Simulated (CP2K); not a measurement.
**MNDOD run of C2H3FSi (SMILES F[SiH]1C=C1)**

What is the vertical electron affinity of C2H3FSi at MNDOD? 

The calculation is run with CP2K 2026.2.

5 further runs of the same task are left out: 1 that didn't finish, 4 set aside as unsound or not needed.

**1. The system as given**

C2H3FSi has 7 atoms, charge 0, and is taken as a singlet. SMILES: `F[SiH]1C=C1`. The coordinates come from a GFN2-xTB relaxation.

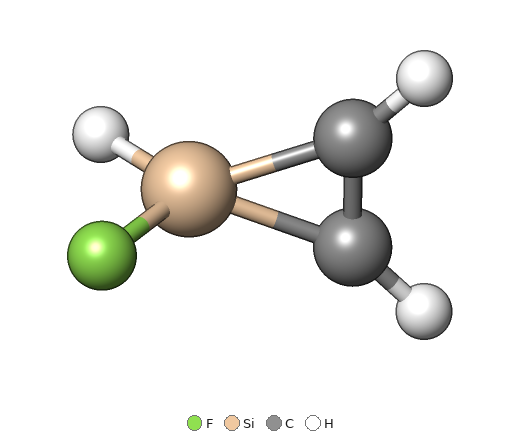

The structure, seen from a chosen angle (fluorine green, silicon light orange, carbon grey, hydrogen white).

**2. Energy and gradient at MNDOD**

Input file molecule.xyz:

```xyz
7

F     -1.851400    -1.245400     0.023140
Si    -0.768850    -0.175040    -0.512530
C      0.340260     0.696910     0.687850
C      0.992910    -0.288910     0.045280
H     -1.292010     0.292480    -1.765080
H      0.590740     1.416210     1.447860
H      1.988350    -0.696260     0.073470
```

Input file calc.inp:

```
&FORCE_EVAL
    METHOD QS
    &DFT
        CHARGE 0
        MULTIPLICITY 1
        &QS
            METHOD MNDOD
            EPS_DEFAULT 1.0E-10
            &SE
                &COULOMB
                    CUTOFF [angstrom] 50
                    RC_RANGE [angstrom] 0
                &END
                &EXCHANGE
                    CUTOFF [angstrom] 50
                    RC_RANGE [angstrom] 0
                &END
            &END
        &END
        &POISSON
            PERIODIC NONE
            POISSON_SOLVER ANALYTIC
        &END
        &SCF
            SCF_GUESS ATOMIC
            EPS_SCF 1.0E-07
            MAX_SCF 100
            &DIAGONALIZATION
                ALGORITHM STANDARD
            &END
            &MIXING
                METHOD DIRECT_P_MIXING
                ALPHA 0.4
            &END
        &END
        &PRINT
            &MOMENTS
                PERIODIC F
                REFERENCE COM
                MAX_MOMENT 1
            &END
            &MO ON
                ENERGIES T
                OCCUPATION_NUMBERS T
                NDIGITS 6
                &EACH
                    QS_SCF 0
                &END
                ADD_LAST NUMERIC
            &END
            &HIRSHFELD OFF
            &END
        &END
    &END
    &SUBSYS
        &CELL
            ABC [angstrom] 19.8 18.7 19.2
            PERIODIC NONE
        &END
        &TOPOLOGY
            COORD_FILE_NAME molecule.xyz
            COORD_FILE_FORMAT XYZ
            &CENTER_COORDINATES
            &END
        &END
    &END
    &PRINT
        &FORCES ON
        &END
    &END
&END
&GLOBAL
    PROJECT calc
    RUN_TYPE ENERGY_FORCE
    PRINT_LEVEL MEDIUM
&END
```

Launch:

```bash
$ OMP_NUM_THREADS=1 cp2k.psmp calc.inp > calc.out
```

Log:

```text
CP2K| version string:                                       CP2K version 2026.2
[...]
 GLOBAL| Method name                                                        CP2K
[...]
 GLOBAL| Run type                                                   ENERGY_FORCE
[...]
                             - Atoms:                                          7
[...]
                             - Spherical basis functions:                     24
[...]
 Number of electrons:                                                         22
[...]
     1 P_Mix/Diag. 0.40E+00    0.0     0.71005041       -26.1566816807 -2.62E+01
[...]
    17 DIIS/Diag.  0.36E-07    0.0     0.00000006       -31.7350825903 -1.07E-13
  *** SCF run converged in    17 steps ***
  Core-core repulsion energy [eV]:                           1167.54622660199334
  Core Hamiltonian energy [eV]:                             -1413.27469793372165
  Two-electron integral energy [eV]:                        -1235.65408550324059
  Electronic energy [eV]:                                   -2031.10174068534207
  Total energy [eV]:                                         -863.55551408334873
  Atomic reference energy [eV]:                               862.33408346318424
  Heat of formation [kcal/mol]:                               -28.16686147130427
[...]
 SE_DIPOLE| Moment [Debye]         -0.17644498      -0.35799863       0.35483775
 SE_DIPOLE| Derivative [a.u.]       0.00000000       0.00000000       0.00000000
 ENERGY| Total FORCE_EVAL ( QS ) energy [hartree]            -31.735082590269815
 FORCES| Atomic forces [hartree/bohr]
 FORCES|   Atom     x               y               z               |f|
 FORCES|      1 -4.40069765E-02 -4.27272178E-02  2.07782284E-02   6.47608207E-02
 FORCES|      2  4.64823009E-02  4.20941890E-02 -1.72430577E-02   6.50372823E-02
 FORCES|      3 -1.94522865E-02  2.27692104E-02  9.08480400E-03   3.12947609E-02
 FORCES|      4  1.03983382E-02 -2.19068559E-02 -1.96957353E-02   3.12403226E-02
 FORCES|      5  9.45971567E-03  2.93679697E-04  9.34162969E-03   1.32980643E-02
 FORCES|      6 -3.41824656E-03  2.61622523E-03  7.92001693E-04   4.37679229E-03
 FORCES|      7  5.37154818E-04 -3.13923065E-03 -3.05787082E-03   4.41518724E-03
 FORCES| Sum     9.71445147E-17 -6.38378239E-16 -2.44596010E-16
 FORCES| Total atomic force                                       6.90500573E-16
[...]
```

It took 0.91 s on 1 thread of Intel Xeon 6975P-C (Granite Rapids), shared host; peak memory 0.19 GiB.

**3. The doublet anion, same level**

molecule.xyz is that of step 2.

Input file run.inp:

```
&GLOBAL
  PROJECT run
  RUN_TYPE ENERGY_FORCE
  PRINT_LEVEL MEDIUM
&END GLOBAL
&FORCE_EVAL
  METHOD QUICKSTEP
  &DFT
    CHARGE -1
    MULTIPLICITY 2
    SPIN_POLARIZED T
    &QS
      METHOD MNDOD
      EPS_DEFAULT 1.0E-10
      &SE
        &COULOMB
          CUTOFF [angstrom] 50
          RC_RANGE [angstrom] 0
        &END COULOMB
        &EXCHANGE
          CUTOFF [angstrom] 50
          RC_RANGE [angstrom] 0
        &END EXCHANGE
      &END SE
    &END QS
    &POISSON
      PERIODIC NONE
      POISSON_SOLVER ANALYTIC
    &END POISSON
    &SCF
      SCF_GUESS ATOMIC
      EPS_SCF 1.0E-07
      MAX_SCF 50
      &OT
        MINIMIZER DIIS
        PRECONDITIONER FULL_ALL
      &END OT
      &OUTER_SCF
        EPS_SCF 1.0E-07
        MAX_SCF 5
      &END OUTER_SCF
    &END SCF
    &PRINT
      &MOMENTS
        PERIODIC F
        REFERENCE COM
        MAX_MOMENT 1
      &END MOMENTS
      &MO_CUBES
        NLUMO 3
        NHOMO -1
        WRITE_CUBE F
      &END MO_CUBES
      &HIRSHFELD OFF
      &END HIRSHFELD
    &END PRINT
  &END DFT
  &SUBSYS
    &CELL
      ABC 19.8 18.7 19.2
      PERIODIC NONE
    &END CELL
    &TOPOLOGY
      COORD_FILE_NAME molecule.xyz
      COORD_FILE_FORMAT XYZ
      &CENTER_COORDINATES
      &END CENTER_COORDINATES
    &END TOPOLOGY
  &END SUBSYS
  &PRINT
    &FORCES ON
    &END FORCES
  &END PRINT
&END FORCE_EVAL
```

Launch:

```bash
$ OMP_NUM_THREADS=1 cp2k.psmp -i run.inp -o run.out
```

Log:

```text
CP2K| version string:                                       CP2K version 2026.2
[...]
 GLOBAL| Method name                                                        CP2K
[...]
 GLOBAL| Run type                                                   ENERGY_FORCE
[...]
                             - Atoms:                                          7
[...]
                             - Spherical basis functions:                     24
[...]
 Number of electrons:                                                         12
[...]
     1 OT DIIS     0.15E+00    0.0     0.23753494       -26.3589350926 -2.64E+01
[...]
    18 OT DIIS     0.15E+00    0.0     0.00000007       -31.7251032509 -4.28E-12
  *** SCF run converged in    18 steps ***
  Core-core repulsion energy [eV]:                           1167.54622660199334
  Core Hamiltonian energy [eV]:                             -1444.04835627168677
  Two-electron integral energy [eV]:                        -1173.56366555629029
  Electronic energy [eV]:                                   -2030.83018904983192
  Total energy [eV]:                                         -863.28396244783858
  Atomic reference energy [eV]:                               862.33408346318424
  Heat of formation [kcal/mol]:                               -21.90473149564593
[...]
 SE_DIPOLE| Moment [Debye]          3.33113754       1.51205719       1.06203077
 SE_DIPOLE| Derivative [a.u.]       0.00000000       0.00000000       0.00000000
 *** WARNING in qs_scf_post_se.F:140 :: Printing of MO cube files not ***
 *** implemented for Semi-Empirical method.                           ***
 ENERGY| Total FORCE_EVAL ( QS ) energy [hartree]            -31.725103250853664
 FORCES| Atomic forces [hartree/bohr]
 FORCES|   Atom     x               y               z               |f|
 FORCES|      1 -6.10205144E-02 -5.43998373E-02  2.13033715E-02   8.44788679E-02
 FORCES|      2  1.00961511E-01  6.18949822E-02  7.89611937E-03   1.18686832E-01
 FORCES|      3 -6.11123161E-02  6.68327887E-02  3.39836713E-02   9.67275904E-02
 FORCES|      4  3.11174884E-02 -7.21012005E-02 -5.64848426E-02   9.67337513E-02
 FORCES|      5  3.50012607E-04 -6.21100731E-04  1.40868140E-03   1.57881545E-03
 FORCES|      6 -7.67574746E-03  2.92582091E-03 -1.61988544E-03   8.37266719E-03
 FORCES|      7 -2.62043370E-03 -4.53145337E-03 -6.48711551E-03   8.33567094E-03
 FORCES| Sum     1.44328993E-15  1.11022302E-16 -1.35308431E-16
 FORCES| Total atomic force                                       1.45386387E-15
[...]
```

Run time: 1.8 s. Hardware: 1 thread of Intel Xeon 6975P-C (Granite Rapids), shared host; peak memory 0.19 GiB.

**4. Results**

Level: MNDOD.

| quantity | value |
| --- | --- |
| singlet C2H3FSi: total energy | -31.73508 Eh |
| singlet C2H3FSi: dipole moment | 0.53 D |
| singlet C2H3FSi: HOMO energy | -10.39 eV |
| singlet C2H3FSi: heat of formation at this unrelaxed shape | -28.2 kcal/mol |
| singlet C2H3FSi: largest force on an atom | 3.344 eV/Å |
| doublet anion: total energy | -31.72510 Eh |
| doublet anion: heat of formation at this unrelaxed shape | -21.9 kcal/mol |
| doublet anion: largest force on an atom | 6.103 eV/Å |
| vertical electron affinity (to the doublet anion) | -0.272 eV |

In words: The anion lies 0.27 eV (26.2 kJ/mol) above the neutral: the electron isn't bound at this level. The largest force (singlet C2H3FSi) is 3.34 eV/Å: the shape isn't a stationary point for this species at this level.
